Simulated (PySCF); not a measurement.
**Single-point calculation of SiCl2**

The run: single-point calculation of SiCl2, SMILES Cl[Si]Cl. Method and program: CCSDT(Q)/STO-6G, RHF (PySCF 2.14.0).

The geometry comes from this level: PBE0-D4/def2-TZVP.

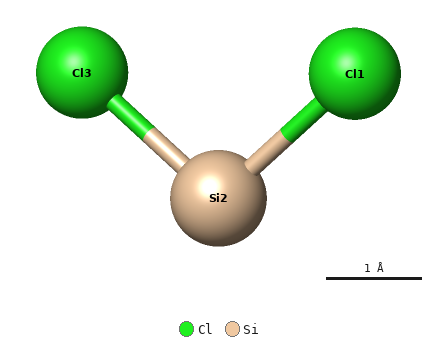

Fig. 1: The input geometry (ball-and-stick view, seen at a tilt; atoms are numbered from 1 in the order of the input).

Results in brief:

| quantity | value |
| --- | --- |
| outcome | converged |
| total energy | −1203.993570 hartree |
| SCF energy | −1203.940363 hartree |
| correlation energy | −0.053208 hartree |
| basis functions | 27 |
| T1 diagnostic | 0.012 |
| HOMO of the SCF reference | −8.42 eV |
| LUMO of the SCF reference | 3.68 eV |
| hardware | 1 thread of Arm Neoverse V2, 24 GiB of memory available, shared host |
| wall time | 2.4 s |
| peak memory | 0.12 GiB |

The input (input.py):
```python
from pyscf import gto, cc

mol = gto.M(
    atom=[
    ('Cl', (0.293800, 1.603800, 0.338000)),
    ('Si', (-0.770100, -0.010400, -0.422000)),
    ('Cl', (0.476300, -1.593400, 0.084000)),
],
    verbose=3,
    basis='sto-6g',
    max_memory=1860,
)

mf = mol.RHF()
mf.conv_tol = 1e-10
mf.kernel()
if not mf.converged:
    mf = mf.newton().run(mf.mo_coeff, mf.mo_occ)

mycc = cc.CCSDT(mf, frozen=15)
mycc.kernel()
e_bracket, e_q = mycc.ccsdt_q()
e_tot = mycc.e_tot + e_q
print(f'total energy: {e_tot:.8f} hartree')
```

Launched with:
```bash
OMP_NUM_THREADS=1 python input.py
```

Log:
```
converged SCF energy = -1203.94036267243
_make_eris_incore_RCCSDT

WARN: A large `blksize` is being used, which may cause large memory consumption
      for storing contraction intermediates. If memory is sufficient, consider using
      `pyscf.cc.rccsdt_highm.RCCSDT` instead.

RCCSDT converged
E(RCCSDT) = -1203.993463488984   E_corr = -0.0531008165561435
E_corr(same-spin) = -0.007164971818552
E_corr(oppo-spin) = -0.0459358447375915
_make_eris_incore_RCCSDT
total energy: -1203.99357037 hartree
```

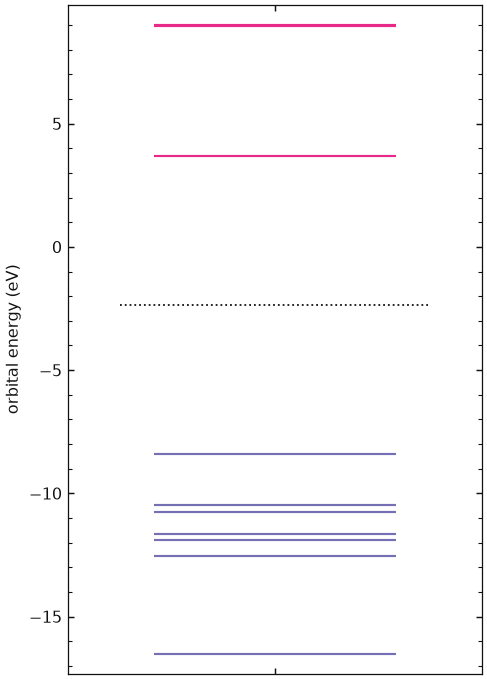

Fig. 2: Orbital energies near the frontier (SCF reference); the dotted line parts filled from empty levels, and levels within 0.02 eV of each other stand side by side. Highest filled −8.42 eV, lowest empty 3.68 eV, 12.10 eV apart.
